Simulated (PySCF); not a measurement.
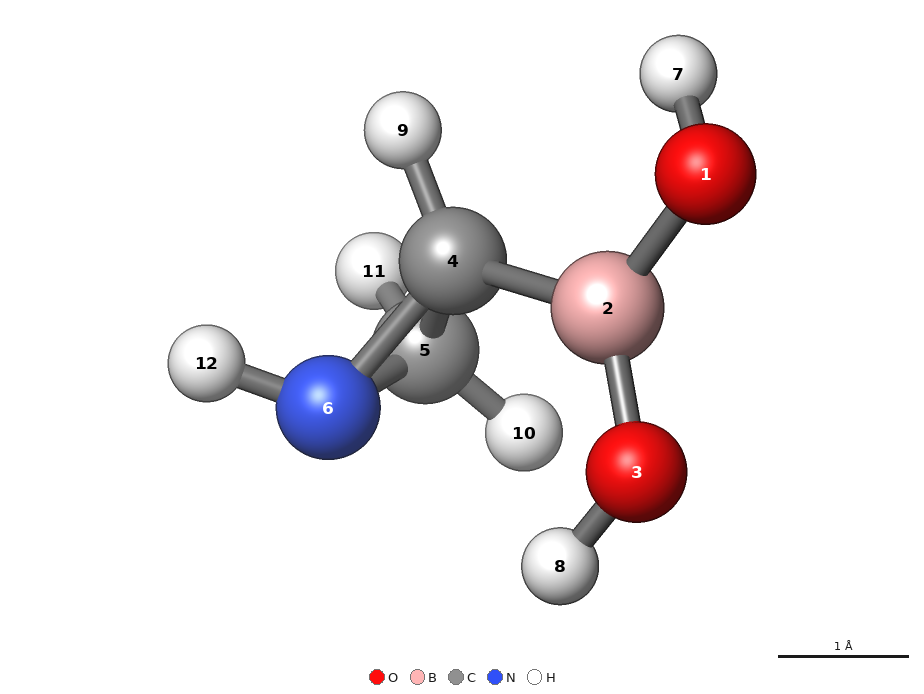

Orthographic view with a scale bar. Geometry: a frame of a GFN2-xTB molecular-dynamics simulation, not a minimum.

Write Cartesian coordinates in Å in the frame of the picture: x to the right, y up, z towards the viewer, origin at the mean of the atomic positions.

```xyz
12
C2H6BNO2
O    1.64   1.10   1.61
B    0.89   0.07   1.02
O    1.11  -1.19   1.44
C   -0.30   0.43  -0.07
C   -0.51  -0.25  -1.45
N   -1.26  -0.69  -0.35
H    1.44   1.87   1.07
H    0.53  -1.91   1.16
H   -0.68   1.44  -0.18
H    0.25  -0.89  -1.74
H   -0.91   0.36  -2.22
H   -2.19  -0.35  -0.30
```

Cost: the PBE0/pcSseg-1 NMR shielding run behind this (12 atoms in its input) took 23 s on one thread (processor not recorded).
